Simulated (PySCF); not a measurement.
# C5H8Si: core binding energies at several levels of theory, part 3 of 4

PySCF 2.14.0. Atoms count from 0. Earlier steps stand in the parts before.

### Step 8. Core-electron binding energies: SCAN, X2C

What the job is given:

```
{"job": {"kind": "xps", "basis": "pcX-1"}, "charge": 0, "multiplicity": 1}
C      2.190309    -0.066595     0.533638
Si     0.393384    -0.087533     1.078778
C     -0.638432     1.356682     0.467420
C     -1.628438     0.839161    -0.290721
C     -1.656504    -0.633631    -0.446589
C     -0.687470    -1.332917     0.181107
H      2.258543     0.065925    -0.556380
H      2.687500    -1.011716     0.801921
H      2.738971     0.755428     1.018805
H      0.321064    -0.246672     2.567034
H     -0.536296     2.430816     0.636417
H     -2.393607     1.448439    -0.785646
H     -2.443697    -1.097024    -1.052701
H     -0.628293    -2.422072     0.125815
```

Level: delta-SCF UKS SCAN, pcX-1 on the ionised atom, pcseg-1 elsewhere, spin-free X2C.

What it wrote:

```text
ground state, core basis on atom 0 (C), 138 functions
  cycle   1  E = -485.18620633  |g| = 5.63e-01
  cycle   2  E = -485.12336341  |g| = 7.27e-01
  cycle   3  E = -485.27139013  |g| = 9.12e-02
  cycle   4  E = -485.27286757  |g| = 5.91e-02
  cycle   5  E = -485.27384011  |g| = 1.16e-02
  cycle   6  E = -485.27388002  |g| = 2.06e-03
  cycle   7  E = -485.27388269  |g| = 7.95e-04
  cycle   8  E = -485.27388135  |g| = 7.42e-04
  cycle   9  E = -485.27388207  |g| = 9.26e-05
  E(ground) = -485.31547099 Eh
hole in C 1s of atom 0
  cycle   1  E = -474.04419378  |g| = 1.50e+00
  cycle   2  E = -473.45399921  |g| = 1.72e+00
  cycle   3  E = -474.54977340  |g| = 3.61e-01
  cycle   4  E = -474.56011107  |g| = 2.90e-01
  cycle   5  E = -474.60891742  |g| = 7.46e-02
  cycle   6  E = -474.61173947  |g| = 2.61e-02
  cycle   7  E = -474.61211531  |g| = 4.09e-03
  cycle   8  E = -474.61212832  |g| = 1.93e-03
  cycle   9  E = -474.61213085  |g| = 1.06e-03
  cycle  10  E = -474.61213083  |g| = 1.03e-03
  cycle  11  E = -474.61213190  |g| = 2.71e-04
  E(ion) = -474.65257253 Eh   <S^2> = 0.7670   hole on atom = 1.000   binding energy = 290.152 eV
ground state, core basis on atom 1 (Si), 150 functions
  cycle   1  E = -485.37229453  |g| = 1.82e-01
  cycle   2  E = -485.37203209  |g| = 5.33e-02
  cycle   3  E = -485.37180358  |g| = 5.60e-02
  cycle   4  E = -485.37267225  |g| = 1.09e-02
  cycle   5  E = -485.37269310  |g| = 6.26e-03
  cycle   6  E = -485.37270408  |g| = 4.70e-04
  E(ground) = -485.37183665 Eh
hole in Si 1s of atom 1
  cycle   1  E = -416.45842254  |g| = 4.35e+00
  cycle   2  E = -416.48233997  |g| = 2.15e+00
  cycle   3  E = -416.90274461  |g| = 9.86e-01
  cycle   4  E = -417.33066461  |g| = 5.56e-01
  cycle   5  E = -417.49763081  |g| = 2.02e-01
  cycle   6  E = -417.52008432  |g| = 3.06e-02
  cycle   7  E = -417.52051370  |g| = 1.45e-02
  cycle   8  E = -417.52062772  |g| = 4.77e-03
  cycle   9  E = -417.52063907  |g| = 1.76e-03
  cycle  10  E = -417.52064026  |g| = 9.83e-04
  cycle  11  E = -417.52064021  |g| = 3.58e-04
  E(ion) = -417.52842305 Eh   <S^2> = 0.7522   hole on atom = 1.000   binding energy = 1846.113 eV
hole in Si 2p of atom 1
  cycle   1  E = -481.11486681  |g| = 1.24e+00
  cycle   2  E = -480.87849303  |g| = 1.18e+00
  cycle   3  E = -481.31023558  |g| = 4.60e-01
  cycle   4  E = -481.41692943  |g| = 2.15e-01
  cycle   5  E = -481.44115183  |g| = 5.61e-02
  cycle   6  E = -481.44284986  |g| = 1.42e-02
  cycle   7  E = -481.44295555  |g| = 4.70e-03
  cycle   8  E = -481.44296552  |g| = 2.16e-03
  cycle   9  E = -481.44296818  |g| = 1.04e-03
  cycle  10  E = -481.44296800  |g| = 3.83e-04
  E(ion) = -481.45434821 Eh   <S^2> = 0.7518   hole on atom = 1.003   binding energy = 106.600 eV
  2p3/2 = 106.407 eV   2p1/2 = 107.027 eV
ground state, core basis on atom 2 (C), 138 functions
  cycle   1  E = -485.27435341  |g| = 4.78e-02
  cycle   2  E = -485.27336793  |g| = 7.44e-02
  cycle   3  E = -485.27477330  |g| = 2.28e-02
  cycle   4  E = -485.27493361  |g| = 4.05e-03
  cycle   5  E = -485.27493951  |g| = 1.34e-03
  cycle   6  E = -485.27493935  |g| = 3.26e-04
  E(ground) = -485.31648382 Eh
hole in C 1s of atom 2
  cycle   1  E = -474.04573949  |g| = 1.51e+00
  cycle   2  E = -472.84518804  |g| = 2.04e+00
  cycle   3  E = -474.45455007  |g| = 5.66e-01
  cycle   4  E = -474.50810059  |g| = 4.39e-01
  cycle   5  E = -474.62870415  |g| = 1.44e-01
  cycle   6  E = -474.63889955  |g| = 5.56e-02
  cycle   7  E = -474.64068990  |g| = 1.25e-02
  cycle   8  E = -474.64081250  |g| = 7.15e-03
  cycle   9  E = -474.64087361  |g| = 4.25e-03
  cycle  10  E = -474.64092711  |g| = 3.57e-03
  cycle  11  E = -474.64097131  |g| = 2.82e-03
  cycle  12  E = -474.64103080  |g| = 2.42e-03
  cycle  13  E = -474.64105443  |g| = 1.23e-03
  cycle  14  E = -474.64105955  |g| = 5.94e-04
  cycle  15  E = -474.64106252  |g| = 2.62e-04
  E(ion) = -474.68159456 Eh   <S^2> = 0.8258   hole on atom = 1.000   binding energy = 289.390 eV
ground state, core basis on atom 3 (C), 138 functions
  cycle   1  E = -485.27484219  |g| = 5.75e-02
  cycle   2  E = -485.27102601  |g| = 1.29e-01
  cycle   3  E = -485.27564055  |g| = 8.69e-03
  cycle   4  E = -485.27565830  |g| = 5.38e-03
  cycle   5  E = -485.27566702  |g| = 1.67e-03
  cycle   6  E = -485.27566779  |g| = 7.85e-04
  cycle   7  E = -485.27566717  |g| = 1.06e-04
  E(ground) = -485.31710667 Eh
hole in C 1s of atom 3
  cycle   1  E = -474.02069034  |g| = 1.51e+00
  cycle   2  E = -472.47007955  |g| = 2.17e+00
  cycle   3  E = -474.36182691  |g| = 6.10e-01
  cycle   4  E = -474.44188742  |g| = 5.04e-01
  cycle   5  E = -474.58556381  |g| = 1.73e-01
  cycle   6  E = -474.60030704  |g| = 6.83e-02
  cycle   7  E = -474.60316529  |g| = 2.00e-02
  cycle   8  E = -474.60349744  |g| = 1.20e-02
  cycle   9  E = -474.60373164  |g| = 8.45e-03
  cycle  10  E = -474.60395909  |g| = 7.84e-03
  cycle  11  E = -474.60425018  |g| = 6.69e-03
  cycle  12  E = -474.60460175  |g| = 4.23e-03
  cycle  13  E = -474.60462216  |g| = 2.27e-03
  cycle  14  E = -474.60462547  |g| = 1.65e-03
  cycle  15  E = -474.60463170  |g| = 6.68e-04
  cycle  16  E = -474.60463208  |g| = 5.70e-04
  cycle  17  E = -474.60463257  |g| = 2.29e-04
  E(ion) = -474.64458436 Eh   <S^2> = 0.9169   hole on atom = 1.000   binding energy = 290.414 eV
```

Run time: 39 s. Hardware: 1 thread of Arm Neoverse V1, shared host; peak memory 0.55 GiB.

Binding energies by hole, beside the orbital energy of the ground state; the difference holds orbital relaxation and, for a density functional, its self-interaction error:

```csv
hole,stands for,environment,ΔSCF (eV; 2p as the shell's mean),−ε (eV),⟨S²⟩
C1s on C0,C0,methyl carbon bonded to Si,290.15,273.2,0.767
Si1s on Si1,Si1,"silicon bonded to 3 C, H, in a 5-membered ring",1846.11,1793.1,0.752
Si2p on Si1,Si1,"silicon bonded to 3 C, H, in a 5-membered ring",106.61,95.9,0.752
C1s on C2,"C2, C5",alkene CH,289.39,273.2,0.826
C1s on C3,"C3, C4",alkene CH,290.41 (doubtful),273.9,0.917
```

Each hole run stands for the others of its class of like atoms.

Doubtful: the ion did not converge, its hole moved, or its ⟨S²⟩ is well above 0.75.

With the spin-orbit splitting: Si1 2p3/2 106.41, 2p1/2 107.03 eV. The table gives each 2p level as the mean over the whole 2p shell (two parts 2p3/2, one part 2p1/2), which differs a little from the single hole in the log.

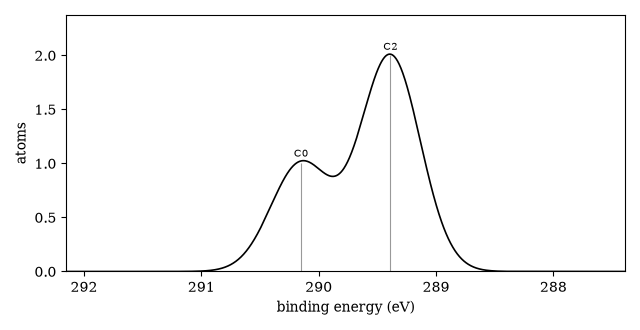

The C1s photoelectron lines, weighted by the number of atoms. Only 3 of the 5 C atoms are covered by sound results. Lines are broadened to a width of 0.60 eV (Gaussian).

### Step 9. X-ray photoelectron lines: SCAN, X2C

Settings changed since step 8:

```diff
@@ -1,2 +1,2 @@
-{"job": {"kind": "xps", "basis": "pcX-1"}, "charge": 0, "multiplicity": 1}
+{"job": {"kind": "xps", "basis": "def2-TZVP"}, "charge": 0, "multiplicity": 1}
 C      2.190309    -0.066595     0.533638
```

Method: delta-SCF UKS SCAN, def2-TZVP on the ionised atom, pcseg-1 elsewhere, spin-free X2C.

What it wrote:

```text
ground state, core basis on atom 0 (C), 145 functions
  cycle   1  E = -485.20198025  |g| = 5.72e-01
  cycle   2  E = -485.13491653  |g| = 7.42e-01
  cycle   3  E = -485.28977417  |g| = 9.32e-02
  cycle   4  E = -485.29142430  |g| = 5.80e-02
  cycle   5  E = -485.29236238  |g| = 1.24e-02
  cycle   6  E = -485.29240767  |g| = 2.27e-03
  cycle   7  E = -485.29241011  |g| = 9.53e-04
  cycle   8  E = -485.29240949  |g| = 7.54e-04
  cycle   9  E = -485.29240946  |g| = 1.80e-04
  E(ground) = -485.33419704 Eh
hole in C 1s of atom 0
  cycle   1  E = -474.06090489  |g| = 1.47e+00
  cycle   2  E = -473.42382439  |g| = 1.62e+00
  cycle   3  E = -474.52101728  |g| = 4.21e-01
  cycle   4  E = -474.55951903  |g| = 2.99e-01
  cycle   5  E = -474.61060457  |g| = 8.91e-02
  cycle   6  E = -474.61473921  |g| = 3.01e-02
  cycle   7  E = -474.61522557  |g| = 4.63e-03
  cycle   8  E = -474.61524263  |g| = 2.25e-03
  cycle   9  E = -474.61524707  |g| = 1.21e-03
  cycle  10  E = -474.61524580  |g| = 1.19e-03
  cycle  11  E = -474.61524799  |g| = 3.39e-04
  E(ion) = -474.65566499 Eh   <S^2> = 0.7659   hole on atom = 1.000   binding energy = 290.578 eV
ground state, core basis on atom 1 (Si), 147 functions
  cycle   1  E = -485.32329616  |g| = 4.35e-02
  cycle   2  E = -485.32302283  |g| = 4.75e-02
  cycle   3  E = -485.32348447  |g| = 1.96e-02
  cycle   4  E = -485.32358921  |g| = 4.13e-03
  cycle   5  E = -485.32359308  |g| = 7.31e-04
  cycle   6  E = -485.32359529  |g| = 3.30e-04
  E(ground) = -485.32379565 Eh
hole in Si 1s of atom 1
  cycle   1  E = -416.39260794  |g| = 2.96e+00
  cycle   2  E = -416.27915681  |g| = 1.81e+00
  cycle   3  E = -416.76728238  |g| = 9.21e-01
  cycle   4  E = -417.22767162  |g| = 4.28e-01
  cycle   5  E = -417.31941816  |g| = 1.67e-01
  cycle   6  E = -417.33531746  |g| = 1.86e-02
  cycle   7  E = -417.33545279  |g| = 1.17e-02
  cycle   8  E = -417.33553114  |g| = 2.96e-03
  cycle   9  E = -417.33553479  |g| = 1.81e-03
  cycle  10  E = -417.33553567  |g| = 8.07e-04
  cycle  11  E = -417.33553701  |g| = 3.77e-04
  E(ion) = -417.34401973 Eh   <S^2> = 0.7521   hole on atom = 1.000   binding energy = 1849.824 eV
hole in Si 2p of atom 1
  cycle   1  E = -481.06783320  |g| = 1.19e+00
  cycle   2  E = -480.75813152  |g| = 1.17e+00
  cycle   3  E = -481.22597394  |g| = 5.13e-01
  cycle   4  E = -481.36394452  |g| = 2.25e-01
  cycle   5  E = -481.39050743  |g| = 5.42e-02
  cycle   6  E = -481.39207486  |g| = 1.56e-02
  cycle   7  E = -481.39220619  |g| = 4.41e-03
  cycle   8  E = -481.39221544  |g| = 2.17e-03
  cycle   9  E = -481.39221752  |g| = 1.15e-03
  cycle  10  E = -481.39221827  |g| = 3.66e-04
  E(ion) = -481.40464466 Eh   <S^2> = 0.7517   hole on atom = 1.003   binding energy = 106.646 eV
  2p3/2 = 106.454 eV   2p1/2 = 107.065 eV
ground state, core basis on atom 2 (C), 145 functions
  cycle   1  E = -485.29479660  |g| = 2.71e-02
  cycle   2  E = -485.29458567  |g| = 3.85e-02
  cycle   3  E = -485.29493231  |g| = 1.32e-02
  cycle   4  E = -485.29498276  |g| = 3.22e-03
  cycle   5  E = -485.29498587  |g| = 8.13e-04
  cycle   6  E = -485.29498748  |g| = 5.00e-04
  E(ground) = -485.33689249 Eh
hole in C 1s of atom 2
  cycle   1  E = -474.06428524  |g| = 1.48e+00
  cycle   2  E = -472.87824299  |g| = 1.91e+00
  cycle   3  E = -474.40495763  |g| = 6.36e-01
  cycle   4  E = -474.54004545  |g| = 3.92e-01
  cycle   5  E = -474.62838955  |g| = 1.70e-01
  cycle   6  E = -474.64342441  |g| = 5.56e-02
  cycle   7  E = -474.64522074  |g| = 1.32e-02
  cycle   8  E = -474.64535328  |g| = 8.23e-03
  cycle   9  E = -474.64542806  |g| = 4.46e-03
  cycle  10  E = -474.64548548  |g| = 3.83e-03
  cycle  11  E = -474.64553450  |g| = 3.08e-03
  cycle  12  E = -474.64559983  |g| = 2.56e-03
  cycle  13  E = -474.64562917  |g| = 1.41e-03
  cycle  14  E = -474.64563667  |g| = 7.24e-04
  cycle  15  E = -474.64563974  |g| = 3.61e-04
  E(ion) = -474.68634136 Eh   <S^2> = 0.8275   hole on atom = 1.000   binding energy = 289.816 eV
ground state, core basis on atom 3 (C), 145 functions
  cycle   1  E = -485.29474443  |g| = 2.80e-02
  cycle   2  E = -485.29385790  |g| = 6.27e-02
  cycle   3  E = -485.29495738  |g| = 5.49e-03
  cycle   4  E = -485.29496308  |g| = 3.19e-03
  cycle   5  E = -485.29496561  |g| = 7.51e-04
  cycle   6  E = -485.29496562  |g| = 5.84e-04
  cycle   7  E = -485.29496537  |g| = 8.09e-05
  E(ground) = -485.33687759 Eh
hole in C 1s of atom 3
  cycle   1  E = -474.03924599  |g| = 1.48e+00
  cycle   2  E = -472.44392963  |g| = 2.07e+00
  cycle   3  E = -474.32171821  |g| = 6.62e-01
  cycle   4  E = -474.46683012  |g| = 4.79e-01
  cycle   5  E = -474.58951814  |g| = 1.79e-01
  cycle   6  E = -474.60567219  |g| = 6.80e-02
  cycle   7  E = -474.60849340  |g| = 2.03e-02
  cycle   8  E = -474.60884318  |g| = 1.28e-02
  cycle   9  E = -474.60910893  |g| = 8.96e-03
  cycle  10  E = -474.60934538  |g| = 8.52e-03
  cycle  11  E = -474.60966835  |g| = 7.38e-03
  cycle  12  E = -474.61007746  |g| = 5.00e-03
  cycle  13  E = -474.61010569  |g| = 2.68e-03
  cycle  14  E = -474.61011245  |g| = 2.07e-03
  cycle  15  E = -474.61012044  |g| = 7.49e-04
  cycle  16  E = -474.61012210  |g| = 8.34e-04
  cycle  17  E = -474.61012212  |g| = 2.98e-04
  E(ion) = -474.65001594 Eh   <S^2> = 0.9225   hole on atom = 1.000   binding energy = 290.804 eV
```

Run time: 44 s. Hardware: 1 thread of Arm Neoverse V1, shared host; peak memory 0.55 GiB.

The holes in one table. −ε is the ground-state orbital energy:

```
       hole  stands for                                     environment  ΔSCF (eV; 2p as the shell's mean)  −ε (eV)   ⟨S²⟩
  C1s on C0          C0                      methyl carbon bonded to Si                             290.58    273.2  0.766
Si1s on Si1         Si1  silicon bonded to 3 C, H, in a 5-membered ring                            1849.82   1793.9  0.752
Si2p on Si1         Si1  silicon bonded to 3 C, H, in a 5-membered ring                             106.66     95.9  0.752
  C1s on C2      C2, C5                                       alkene CH                             289.82    273.2  0.828
  C1s on C3      C3, C4                                       alkene CH                  290.80 (doubtful)    273.9  0.923
```

Each hole run stands for the others of its class of like atoms.

Doubtful: the ion did not converge, its hole moved, or its ⟨S²⟩ is well above 0.75.

With the spin-orbit splitting: Si1 2p3/2 106.45, 2p1/2 107.07 eV. The table gives each 2p level as the mean over the whole 2p shell (two parts 2p3/2, one part 2p1/2), which differs a little from the single hole in the log.

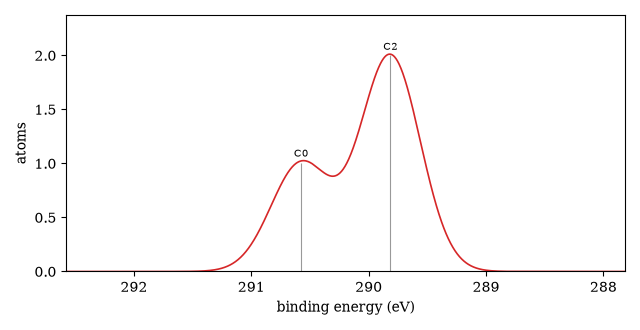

The C1s photoelectron lines, weighted by the number of atoms. Only 3 of the 5 C atoms are covered by sound results. Lines are broadened to a width of 0.60 eV (Gaussian).

(Continued in part 4 of 4.)
